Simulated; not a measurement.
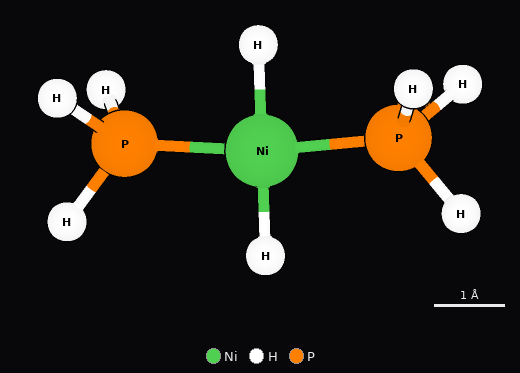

Figure 1. The input geometry (ball-and-stick view, seen at a tilt). Sticks mark near contacts. Bond lengths as drawn: H–Ni 1.51 to 1.53 Å, H–P 1.44 Å and Ni–P 2.09 Å.

# NiP2H8 (charge −1): single-point calculation

The run: single-point calculation of NiP2H8 (trans-NiH2(PH3)2), charge −1, multiplicity 2. Method and program: UKS LC-wPBE with omega 0.3 1/bohr/def2-TZVP.

The geometry comes from this level: PBE-D4/def2-SVP.

### Input file
```yaml
crystal:
  periodic: [false, false, false]
  atoms:
    - {symbol: Ni, position_ang: [0.169966, 0.000378, -0.000946]}
    - {symbol: H, position_ang: [1.678880, 0.003530, 0.005195]}
    - {symbol: P, position_ang: [0.021043, 2.085713, 0.020086]}
    - {symbol: H, position_ang: [-0.728955, 2.696974, 1.080559]}
    - {symbol: H, position_ang: [-0.685277, 2.716030, -1.059201]}
    - {symbol: H, position_ang: [1.124596, 3.005745, 0.050785]}
    - {symbol: H, position_ang: [-1.356234, -0.002992, -0.007934]}
    - {symbol: P, position_ang: [0.029940, -2.085566, -0.019365]}
    - {symbol: H, position_ang: [-0.703448, -2.702684, -1.088083]}
    - {symbol: H, position_ang: [-0.688109, -2.716015, 1.052048]}
    - {symbol: H, position_ang: [1.137577, -3.001102, -0.033143]}
basis:
  gaussian: {orbitals: def2-TZVP, initial_orbitals: start.molden}
total_charge: -1
magnetization: {spin_polarized: true, initial_magnetization: 1}
hamiltonian: {xc: {name: LC-wPBE, parameters: {omega: 0.3}}}
scf: {omitted_lower_state_checks: [starts]}
output: {orbitals: {seedname: orbitals}}
```

Run on 2 threads of Intel Xeon, 108 GiB of memory available, shared host.

Launch command:
```bash
dft run in.yaml --threads 2 --pin off --events-out ev --progress --plain --max-ram 4352MiB
```

### Output
```
Error: YAML parse error: error: line 19 column 19: hamiltonian.xc: the parameter omega has a unit: it is given as 0.3/bohr or 0.3/angstrom
  --> <input>:19:19
   |
17 | total_charge: -1
18 | magnetization: {spin_polarized: true, initial_magnetization: 1}
19 | hamiltonian: {xc: {name: LC-wPBE, parameters: {omega: 0.3}}}
   |                   ^ hamiltonian.xc: the parameter omega has a unit: it is given as 0.3/bohr or 0.3/angstrom
20 | scf: {omitted_lower_state_checks: [starts]}
21 | output: {orbitals: {seedname: orbitals}}
   |
```

### What the run reported

| quantity | value |
| --- | --- |
| outcome | refused by the program |

The program refused the input: “YAML parse error: error: line 19 column 19: hamiltonian.xc: the parameter omega has a unit: it is given as 0.3/bohr or 0.3/angstrom --> <input>:19:19 | 17 | total_charge: -1 18 | magnetization: {spin_polarized: true, initial_magnetization: 1} 19 | hamiltonian: {xc: {name: LC-wPBE, parameters: {omega: 0.3}}} | ^ …”

Time and hardware: the run behind this (11 atoms in its input) lasted 0.05 s of wall time on 2 threads of Intel Xeon 6975P-C. The machine was shared with other jobs. The program was a development build.
